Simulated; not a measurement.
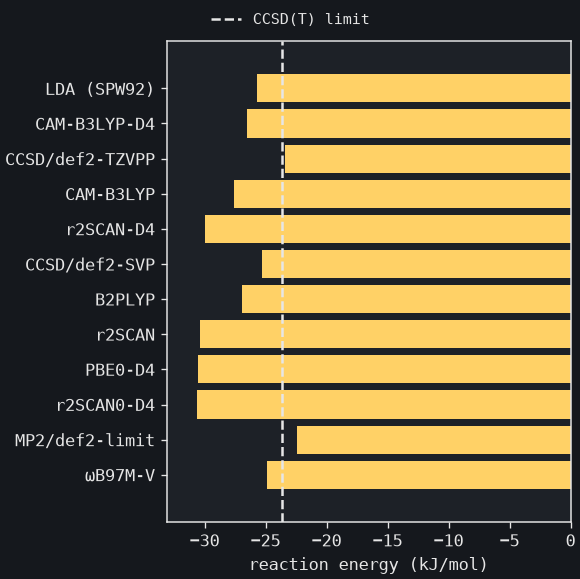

Electronic reaction energy of CH₆BGa (B[CH2][GaH2]) + PH₃ (P) → GaPH₄ ([PH2][GaH2]) + CH₅B (BC) (SMILES in brackets) at several levels (functionals in def2-TZVPP unless a basis is named), isolated molecules at PBE0-D4 triple-zeta geometries, minima by their frequencies, no zero-point or thermal terms. The line is frozen-core CCSD(T) at the basis limit (MP2 extrapolated from triple and quadruple zeta, plus CCSD(T) less MP2 in a smaller set). B2PLYP holds a correlation term that converges slowly with the basis, so part of the distance to the limit is basis error. No dispersion term is added to CAM-B3LYP, B2PLYP and r2SCAN. The distance of CCSD/def2-TZVPP and CCSD/def2-SVP to the limit includes basis error.

What range do the values span, the line included?

Answer. From −30.7 kJ/mol (r2SCAN0-D4) to −22.4 kJ/mol (MP2/def2-limit).

Which level comes closest to the line (CCSD(T) limit), and which misses most?

Answer. Closest CCSD/def2-TZVPP (−23.4 kJ/mol), against −23.7 kJ/mol; farthest r2SCAN0-D4 (−30.7 kJ/mol).

Caveats: no scalar relativity up to krypton; outer-core shells are correlated without core-valence functions, which makes the correlated values less sure.
